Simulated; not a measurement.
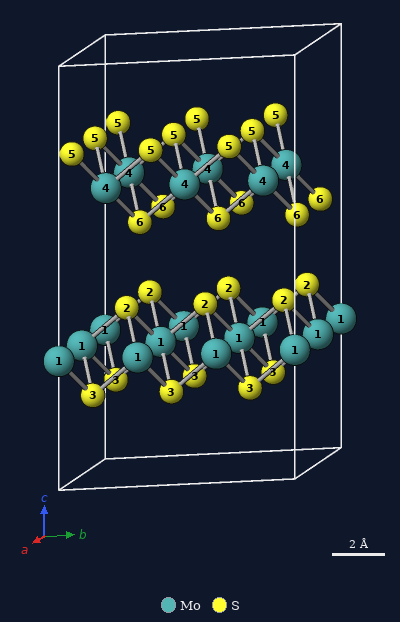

Fig. 1: The starting structure (ball-and-stick view of the 2 × 3 repeat of the cell, with the vacuum cut short, seen slightly off an axis; atoms are numbered from 1 in the order of the input). An atom can appear more than once, as a periodic image. Near neighbours in the periodic cell (some may lie outside the picture): Mo has 6 S at 2.42 Å; S has 3 Mo at 2.42 Å.

## MoS2: geometry relaxation (part 1 of 2)

The run: geometry relaxation of MoS2 (slab, 6 atoms in the cell). Method and program: DFT PBE+D3(BJ), scalar-relativistic, plane waves, PAW, PAW set soft_1, no spin polarisation.

The input holds or restrains some coordinates. Forces given for the steps count only the free coordinates. Figures and captions count atoms from 1; the log counts them from 0 in places.

### Input file
```yaml
crystal:
  lattice:
    - [3.1348192572, 0.0, 0.0]
    - [-1.5674096286, 2.714833113, 0.0]
    - [0.0, 0.0, 23.9379458648]
  atoms:
    - { symbol: Mo, position: [0.0, 0.0, 0.2551720707] }
    - { symbol: S, position: [0.3333333333, 0.6666666667, 0.3221932479] }
    - { symbol: S, position: [0.6666666667, 0.3333333333, 0.1879860547] }
    - { symbol: Mo, position: [-0.3333333333, 0.5, 0.5297664316] }
    - { symbol: S, position: [0.0, 1.1666666667, 0.5969505205] }
    - { symbol: S, position: [0.3333333333, 0.8333333333, 0.4627457912] }
basis:
  ecutwfc: 420
kpoints:
  mp_grid: { grid: [12, 12, 1] }
hamiltonian:
  xc: pbe
  pseudopotentials: { kind: paw, paw: { folder: soft_1 } }
  dispersion: d3bj
scf:
  occupations: { method: gaussian, width: 0.1 }
output:
  forces: true
  eigenvalues: true
relax:
  adjacent_minimum: "off"
  f_tol: 0.003
  max_steps: 20
  constraints: [{ site: 2 }, { sites: [0, 1, 3, 4, 5], fix: xy }]
efield:
  axis: 3
  dipole_correction: true
  ramp_width: 0.04
```

Launch command:
```bash
dft run input.yaml --threads 2 --pin off --max-ram 6144MiB --backend cpu --events-out ev --progress --plain --runs-dir out
```

### Output
```
Engine: dft, aarch64-unknown-linux-gnu
Pseudopotentials: kind: paw
Pseudopotential: Mo, paw, valence charge 14, recommended cutoff 420 eV (normal), [file]
Pseudopotential: S, paw, valence charge 6, recommended cutoff 420 eV (normal), [file]
Functional definition: PBE
  parameter kappa = 0.804
  parameter beta = 0.06672455060314922
  exchange = pbe_x(kappa = kappa, mu = beta*pi^2/3)
  correlation = pbe_c(beta = beta)
Crystal: 6 atoms, lattice volume = 203.724 Å³
Basis set: ecut = 420 eV, 3957 PW (Γ), exchange–correlation on 48×48×324 points (8 copies of the dense FFT grid, shifted against one another)
Bands: 32, of which v1, the nominal top of the filled ones, is band 26 counted from 1 (25 counted from 0)
Symmetry: 1 space group operations
k-points: 74 of 144 (time reversal used)
Non-local potential: Mo, projectors of the file, l = 0: 3, l = 1: 2, l = 2: 2, l = 3: 1
Non-local potential: S, projectors of the file, l = 0: 2, l = 1: 2, l = 2: 1
PAW form: soft (Blöchl's): semilocal exchange-correlation on the pseudo side does not see the compensation charge
PAW one-centre angular grid: Mo, 590 points (default); XC on 64 Gauss nodes
PAW one-centre angular grid: S, 110 points (default); XC on 64 Gauss nodes
Initial density: superposition of atomic densities (neutral atoms: chi_scale 0, normalization atom)
Initial wavefunctions: pseudopotential atomic-orbital guess
Functional: x = pbe(κ = 0.804, μ = 0.2195149727645171), c = pbe(β = 0.06672455060314922)
SCF iter   1: F=—  HF=-13529.195707 eV  |F-HF|=—  |Δ(HF+E_count)|=         —  Δρ=6.58e-2  dr2=1.49e1  ethr=3.10e-3  p=0.000 e·Å  D=6.89e-7 V/Å  ΔV_dip=-0.00 eV  dr2_dipole=5.00e-13  V_vac-E_F(+/−)=5.44/5.44 eV  ⟨swp⟩=9.9  Hψ=14480  notcnv=0
efield: sawtooth ramp at fractional position 0.8725 (placed from the atoms, in the widest stretch of the axis that holds none; the zero of the levels goes with the place), width 0.0400; the density the first Hamiltonian is built on has a dipole p = 0.000 e·Å; the dipole correction subtracts the counter field D = 6.89e-7 V/Å, which shifts the + side's vacuum level by -0.00 eV against the − side's; the planar-averaged density in the ramp window peaks in size at 1.0e-6 e/Å³
preconditioner: auto → LDOS  [metal: Δε(μ)=0.021 eV  Ē_g=8.298 eV  σ=0.100 eV  W_gap=0.12  n_scr=16 (ndim 8)  ℏωp=15.6 eV  f_vac=0.448  D(μ)=3.58/eV (n_scr^D=12)  β→1.0]
SCF iter   2: F=—  HF=-13526.780086 eV  |F-HF|=—  |Δ(HF+E_count)|=    2.42e0  Δρ=3.60e-2  dr2=2.59e0  ethr=3.10e-3  p=0.000 e·Å  D=4.05e-4 V/Å  ΔV_dip=-0.01 eV  dr2_dipole=3.10e-4  V_vac-E_F(+/−)=4.67/4.68 eV  ⟨swp⟩=3.8  Hψ=6969  notcnv=0  defer=86
SCF iter   3: F=—  HF=-13526.207135 eV  |F-HF|=—  |Δ(HF+E_count)|=   5.73e-1  Δρ=9.54e-3  dr2=2.42e-1  ethr=3.10e-3  p=0.001 e·Å  D=5.53e-4 V/Å  ΔV_dip=-0.01 eV  dr2_dipole=6.31e-4  V_vac-E_F(+/−)=5.22/5.23 eV  ⟨swp⟩=3.2  Hψ=5957  notcnv=0  defer=73
SCF iter   4: F=—  HF=-13526.138425 eV  |F-HF|=—  |Δ(HF+E_count)|=   6.87e-2  Δρ=1.67e-3  dr2=6.88e-3  ethr=4.65e-4  p=-0.000 e·Å  D=-1.54e-4 V/Å  ΔV_dip=0.00 eV  dr2_dipole=8.22e-5  V_vac-E_F(+/−)=5.12/5.11 eV  ⟨swp⟩=2.6  Hψ=4916  notcnv=0  defer=73
SCF iter   5: F=—  HF=-13526.138595 eV  |F-HF|=—  |Δ(HF+E_count)|=   1.69e-4  Δρ=2.87e-4  dr2=2.14e-4  ethr=1.32e-5  p=0.000 e·Å  D=1.48e-4 V/Å  ΔV_dip=-0.00 eV  dr2_dipole=1.77e-5  V_vac-E_F(+/−)=5.10/5.10 eV  ⟨swp⟩=2.2  Hψ=4037  notcnv=0  defer=72
SCF iter   6: F=—  HF=-13526.138670 eV  |F-HF|=—  |Δ(HF+E_count)|=   7.51e-5  Δρ=7.05e-5  dr2=8.17e-6  ethr=4.12e-7  p=-0.000 e·Å  D=-3.57e-5 V/Å  ΔV_dip=0.00 eV  dr2_dipole=5.94e-7  V_vac-E_F(+/−)=5.10/5.10 eV  ⟨swp⟩=2.6  Hψ=4731  notcnv=0  defer=72
SCF iter   7: F=—  HF=-13526.138675 eV  |F-HF|=—  |Δ(HF+E_count)|=   5.12e-6  Δρ=1.95e-5  dr2=1.03e-6  ethr=1.57e-8  p=0.000 e·Å  D=2.55e-5 V/Å  ΔV_dip=-0.00 eV  dr2_dipole=1.39e-9  V_vac-E_F(+/−)=5.10/5.10 eV  ⟨swp⟩=2.8  Hψ=4843  notcnv=0  defer=72
SCF iter   8: F=-13526.138675 eV  HF=-13526.138675 eV  |F-HF|=1.77e-8  |Δ(HF+E_count)|=   9.22e-9  Δρ=5.61e-6  dr2=7.76e-8  ethr=4.33e-10  p=0.000 e·Å  D=4.93e-7 V/Å  ΔV_dip=-0.00 eV  dr2_dipole=2.29e-9  V_vac-E_F(+/−)=5.10/5.10 eV  ⟨swp⟩=12.3  Hψ=13794  notcnv=0
SCF 1 converged in 8 iterations: F = -13526.138675 eV  dr2 = 7.76e-8
  greatest PAW one-centre occupation: 0.999 electrons in one spin orbital (limit 2), on the Mo atom at site 3 (counted from 0), in its partial waves of l = 0
relax step   1: F+E_penalty+E_count = -13526.13867496 eV  Δ(F+E_penalty+E_count) = +0.000e0 eV  max|allowed force component| = 3.501e-2 eV/Å  Δτ_max = 0.0000 Å  (8 SCF iters, dr2 threshold 2.25e-7 eV, accepted)
Initial density: handed on by an earlier stage of this run
Initial wavefunctions: those handed on with the density
iter 1 solved again at ethr=2.48e-4 eV; its pass at ethr=3.10e-3 eV (dr2=1.29e-1 eV) is discarded
SCF iter   1: F=—  HF=-13526.164300 eV  |F-HF|=—  |Δ(HF+E_count)|=         —  Δρ=7.81e-3  dr2=1.11e-1  ethr=2.48e-4  p=-0.000 e·Å  D=-1.50e-6 V/Å  ΔV_dip=0.00 eV  dr2_dipole=8.16e-3  V_vac-E_F(+/−)=5.10/5.10 eV  ⟨swp⟩=2.0  Hψ=10385  notcnv=0  defer=76
efield: sawtooth ramp at fractional position 0.8725 (handed on by an earlier solve), width 0.0400; the density the first Hamiltonian is built on has a dipole p = -0.000 e·Å; the dipole correction subtracts the counter field D = -1.50e-6 V/Å, which shifts the + side's vacuum level by +0.00 eV against the − side's; the planar-averaged density in the ramp window peaks in size at 1.7e-6 e/Å³
preconditioner: auto → LDOS  [metal: Δε(μ)=0.021 eV  Ē_g=7.397 eV  σ=0.100 eV  W_gap=0.12  n_scr=16 (ndim 8)  ℏωp=15.6 eV  f_vac=0.460  D(μ)=3.35/eV (n_scr^D=12)  β→1.0]
SCF iter   2: F=—  HF=-13526.154047 eV  |F-HF|=—  |Δ(HF+E_count)|=   1.03e-2  Δρ=3.39e-3  dr2=5.31e-2  ethr=2.14e-4  p=-0.000 e·Å  D=-1.45e-4 V/Å  ΔV_dip=0.00 eV  dr2_dipole=2.50e-3  V_vac-E_F(+/−)=5.11/5.10 eV  ⟨swp⟩=2.2  Hψ=4459  notcnv=0  defer=76
SCF iter   3: F=—  HF=-13526.141077 eV  |F-HF|=—  |Δ(HF+E_count)|=   1.30e-2  Δρ=1.13e-3  dr2=4.03e-3  ethr=1.02e-4  p=-0.001 e·Å  D=-1.19e-3 V/Å  ΔV_dip=0.03 eV  dr2_dipole=2.52e-4  V_vac-E_F(+/−)=5.13/5.10 eV  ⟨swp⟩=2.0  Hψ=4426  notcnv=0  defer=76
SCF iter   4: F=—  HF=-13526.139718 eV  |F-HF|=—  |Δ(HF+E_count)|=   1.36e-3  Δρ=1.63e-4  dr2=1.81e-4  ethr=7.75e-6  p=-0.000 e·Å  D=-6.60e-5 V/Å  ΔV_dip=0.00 eV  dr2_dipole=2.32e-5  V_vac-E_F(+/−)=5.11/5.10 eV  ⟨swp⟩=3.4  Hψ=4929  notcnv=0  defer=76
SCF iter   5: F=—  HF=-13526.139697 eV  |F-HF|=—  |Δ(HF+E_count)|=   2.09e-5  Δρ=4.56e-5  dr2=2.51e-5  ethr=3.48e-7  p=-0.000 e·Å  D=-8.52e-5 V/Å  ΔV_dip=0.00 eV  dr2_dipole=3.17e-6  V_vac-E_F(+/−)=5.11/5.10 eV  ⟨swp⟩=2.3  Hψ=3764  notcnv=0  defer=76
SCF iter   6: F=—  HF=-13526.139726 eV  |F-HF|=—  |Δ(HF+E_count)|=   2.89e-5  Δρ=1.17e-5  dr2=6.02e-7  ethr=4.84e-8  p=0.000 e·Å  D=2.39e-5 V/Å  ΔV_dip=-0.00 eV  dr2_dipole=2.20e-8  V_vac-E_F(+/−)=5.10/5.10 eV  ⟨swp⟩=2.5  Hψ=3518  notcnv=0  defer=76
iter 7 did not close the SCF: its close was put off until two iterations running show no level that it waits for move by more than its bar (scf_convergence_deferred on its scf_iter line)
SCF iter   7: F=-13526.139726 eV  HF=-13526.139726 eV  |F-HF|=7.71e-9  |Δ(HF+E_count)|=   2.72e-7  Δρ=2.71e-6  dr2=3.72e-8  ethr=1.47e-10  p=0.000 e·Å  D=5.46e-5 V/Å  ΔV_dip=-0.00 eV  dr2_dipole=2.02e-9  V_vac-E_F(+/−)=5.10/5.10 eV  ⟨swp⟩=12.6  Hψ=13549  notcnv=0
iter 8 did not close the SCF: its close was put off until two iterations running show no level that it waits for move by more than its bar (scf_convergence_deferred on its scf_iter line)
SCF iter   8: F=-13526.139726 eV  HF=-13526.139726 eV  |F-HF|=1.69e-9  |Δ(HF+E_count)|=   1.55e-8  Δρ=6.62e-7  dr2=3.02e-9  ethr=7.15e-11  p=0.000 e·Å  D=5.93e-5 V/Å  ΔV_dip=-0.00 eV  dr2_dipole=4.07e-10  V_vac-E_F(+/−)=5.10/5.10 eV  ⟨swp⟩=3.0  Hψ=9561  notcnv=0
SCF iter   9: F=-13526.139726 eV  HF=-13526.139726 eV  |F-HF|=4.78e-10  |Δ(HF+E_count)|=   3.95e-9  Δρ=2.13e-7  dr2=1.20e-10  ethr=5.81e-12  p=0.000 e·Å  D=6.16e-5 V/Å  ΔV_dip=-0.00 eV  dr2_dipole=1.51e-12  V_vac-E_F(+/−)=5.10/5.10 eV  ⟨swp⟩=1.6  Hψ=7142  notcnv=0
SCF 2 converged in 9 iterations: F = -13526.139726 eV  dr2 = 1.20e-10
relax step   2: F+E_penalty+E_count = -13526.13972641 eV  Δ(F+E_penalty+E_count) = -1.051e-3 eV  max|allowed force component| = 7.127e-2 eV/Å  Δτ_max = 0.1223 Å  (9 SCF iters, dr2 threshold 7.66e-8 eV, accepted)
SCF iter   1: F=—  HF=-13526.143470 eV  |F-HF|=—  |Δ(HF+E_count)|=         —  Δρ=2.55e-3  dr2=1.10e-2  ethr=2.28e-4  p=0.000 e·Å  D=6.16e-5 V/Å  ΔV_dip=-0.00 eV  dr2_dipole=5.63e-5  V_vac-E_F(+/−)=5.10/5.10 eV  ⟨swp⟩=2.8  Hψ=5424  notcnv=0  defer=76
efield: sawtooth ramp at fractional position 0.8725 (handed on by an earlier solve), width 0.0400; the density the first Hamiltonian is built on has a dipole p = 0.000 e·Å; the dipole correction subtracts the counter field D = 6.16e-5 V/Å, which shifts the + side's vacuum level by -0.00 eV against the − side's; the planar-averaged density in the ramp window peaks in size at 1.8e-6 e/Å³
preconditioner: auto → LDOS  [metal: Δε(μ)=0.013 eV  Ē_g=7.393 eV  σ=0.100 eV  W_gap=0.07  n_scr=16 (ndim 8)  ℏωp=15.6 eV  f_vac=0.458  D(μ)=3.36/eV (n_scr^D=12)  β→1.0]
SCF iter   2: F=—  HF=-13526.141933 eV  |F-HF|=—  |Δ(HF+E_count)|=   1.54e-3  Δρ=1.10e-3  dr2=6.34e-3  ethr=2.12e-5  p=-0.000 e·Å  D=-2.10e-4 V/Å  ΔV_dip=0.01 eV  dr2_dipole=4.98e-4  V_vac-E_F(+/−)=5.11/5.10 eV  ⟨swp⟩=3.3  Hψ=5442  notcnv=0  defer=76
SCF iter   3: F=—  HF=-13526.140461 eV  |F-HF|=—  |Δ(HF+E_count)|=   1.47e-3  Δρ=3.24e-4  dr2=3.63e-4  ethr=1.22e-5  p=0.000 e·Å  D=2.35e-4 V/Å  ΔV_dip=-0.01 eV  dr2_dipole=3.52e-5  V_vac-E_F(+/−)=5.10/5.10 eV  ⟨swp⟩=2.0  Hψ=4071  notcnv=0  defer=76
SCF iter   4: F=—  HF=-13526.140367 eV  |F-HF|=—  |Δ(HF+E_count)|=   9.41e-5  Δρ=6.78e-5  dr2=3.58e-5  ethr=6.98e-7  p=0.000 e·Å  D=2.92e-5 V/Å  ΔV_dip=-0.00 eV  dr2_dipole=3.96e-6  V_vac-E_F(+/−)=5.10/5.10 eV  ⟨swp⟩=2.5  Hψ=4430  notcnv=0  defer=76
SCF iter   5: F=—  HF=-13526.140336 eV  |F-HF|=—  |Δ(HF+E_count)|=   3.05e-5  Δρ=2.15e-5  dr2=4.38e-6  ethr=6.88e-8  p=0.000 e·Å  D=6.73e-5 V/Å  ΔV_dip=-0.00 eV  dr2_dipole=6.62e-7  V_vac-E_F(+/−)=5.10/5.10 eV  ⟨swp⟩=2.9  Hψ=4426  notcnv=0  defer=76
SCF iter   6: F=-13526.140336 eV  HF=-13526.140336 eV  |F-HF|=5.83e-8  |Δ(HF+E_count)|=   3.51e-7  Δρ=4.52e-6  dr2=1.32e-7  ethr=6.10e-10  p=0.000 e·Å  D=3.73e-5 V/Å  ΔV_dip=-0.00 eV  dr2_dipole=6.48e-9  V_vac-E_F(+/−)=5.10/5.10 eV  ⟨swp⟩=9.8  Hψ=13851  notcnv=0
SCF 3 converged in 6 iterations: F = -13526.140336 eV  dr2 = 1.32e-7
relax step   3: F+E_penalty+E_count = -13526.14033582 eV  Δ(F+E_penalty+E_count) = -6.094e-4 eV  max|allowed force component| = 1.007e-2 eV/Å  Δτ_max = 0.0406 Å  (6 SCF iters, dr2 threshold 3.17e-7 eV, accepted)
SCF iter   1: F=—  HF=-13526.140400 eV  |F-HF|=—  |Δ(HF+E_count)|=         —  Δρ=2.75e-4  dr2=1.26e-4  ethr=2.41e-6  p=0.000 e·Å  D=3.72e-5 V/Å  ΔV_dip=-0.00 eV  dr2_dipole=4.49e-6  V_vac-E_F(+/−)=5.10/5.10 eV  ⟨swp⟩=2.1  Hψ=4981  notcnv=0
efield: sawtooth ramp at fractional position 0.8725 (handed on by an earlier solve), width 0.0400; the density the first Hamiltonian is built on has a dipole p = 0.000 e·Å; the dipole correction subtracts the counter field D = 3.72e-5 V/Å, which shifts the + side's vacuum level by -0.00 eV against the − side's; the planar-averaged density in the ramp window peaks in size at 1.8e-6 e/Å³
preconditioner: auto → LDOS  [metal: Δε(μ)=0.015 eV  Ē_g=7.393 eV  σ=0.100 eV  W_gap=0.08  n_scr=16 (ndim 8)  ℏωp=15.6 eV  f_vac=0.458  D(μ)=3.36/eV (n_scr^D=12)  β→1.0]
SCF iter   2: F=—  HF=-13526.140382 eV  |F-HF|=—  |Δ(HF+E_count)|=   1.83e-5  Δρ=1.19e-4  dr2=6.81e-5  ethr=2.42e-7  p=0.000 e·Å  D=2.73e-5 V/Å  ΔV_dip=-0.00 eV  dr2_dipole=3.50e-6  V_vac-E_F(+/−)=5.10/5.10 eV  ⟨swp⟩=3.4  Hψ=5469  notcnv=0
SCF iter   3: F=—  HF=-13526.140346 eV  |F-HF|=—  |Δ(HF+E_count)|=   3.59e-5  Δρ=3.65e-5  dr2=4.07e-6  ethr=1.31e-7  p=-0.000 e·Å  D=-2.12e-5 V/Å  ΔV_dip=0.00 eV  dr2_dipole=2.27e-7  V_vac-E_F(+/−)=5.10/5.10 eV  ⟨swp⟩=2.0  Hψ=4074  notcnv=0
SCF iter   4: F=—  HF=-13526.140350 eV  |F-HF|=—  |Δ(HF+E_count)|=   4.48e-6  Δρ=5.70e-6  dr2=2.76e-7  ethr=7.84e-9  p=0.000 e·Å  D=3.75e-6 V/Å  ΔV_dip=-0.00 eV  dr2_dipole=5.08e-8  V_vac-E_F(+/−)=5.10/5.10 eV  ⟨swp⟩=2.7  Hψ=4631  notcnv=0
SCF iter   5: F=—  HF=-13526.140350 eV  |F-HF|=—  |Δ(HF+E_count)|=   1.81e-8  Δρ=1.78e-6  dr2=3.10e-8  ethr=5.31e-10  p=-0.000 e·Å  D=-6.04e-7 V/Å  ΔV_dip=0.00 eV  dr2_dipole=6.79e-9  V_vac-E_F(+/−)=5.10/5.10 eV  ⟨swp⟩=2.8  Hψ=4309  notcnv=0
SCF iter   6: F=-13526.140350 eV  HF=-13526.140350 eV  |F-HF|=1.23e-9  |Δ(HF+E_count)|=   2.80e-9  Δρ=4.22e-7  dr2=6.26e-10  ethr=1.73e-11  p=0.000 e·Å  D=3.68e-6 V/Å  ΔV_dip=-0.00 eV  dr2_dipole=1.06e-10  V_vac-E_F(+/−)=5.10/5.10 eV  ⟨swp⟩=9.6  Hψ=11354  notcnv=0
SCF 4 converged in 6 iterations: F = -13526.140350 eV  dr2 = 6.26e-10
```
